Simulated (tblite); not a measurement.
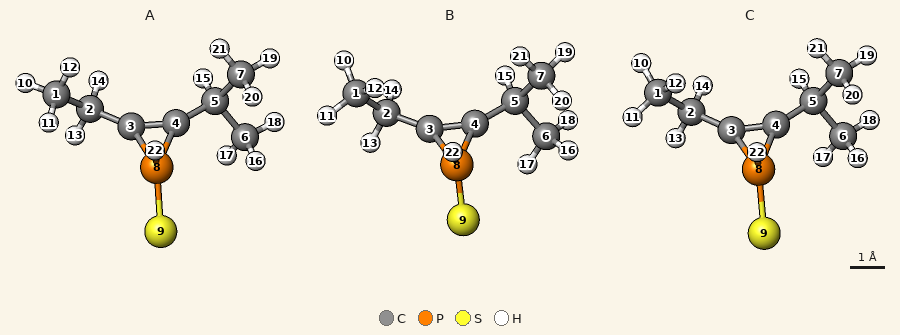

3 geometries from one relaxation of C7H13PS, in shuffled order. A ball-and-stick model, seen at a tilt.

These are results of GFN2-xTB geometry optimisation, gas phase in tblite 0.8.0, not measurements. 

Question: Order the frames from highest to lowest energy.

Answer: B, C, A. They are steps 0, 30, 94, at +45.4 kcal/mol, +2.22 kcal/mol relative to the last. H10 moves most after the best rigid fit: 0.87 Å. Largest moves by element: H 0.87 Å, S 0.38 Å, C 0.16 Å, P 0.10 Å. Among the contacts that change: P8–S9 1.711 → 1.935 Å, C1–C2 1.493 → 1.528 Å, C1–H11 1.117 → 1.089 Å, C1–H10 1.113 → 1.087 Å. Among the angles between lasting bonds that change: C4–P8–S9 117.0° → 128.6°, C3–P8–S9 117.2° → 127.9°, C4–P8–H22 118.5° → 108.3°. Among other motions, torsion angles change about C1–C2 by about 55°, C5–C6 by about 25°. The energy falls by 45.4 kcal/mol in 94 geometry steps. The run took 1.4 s on 1 thread of Arm Neoverse N1 (shared host).
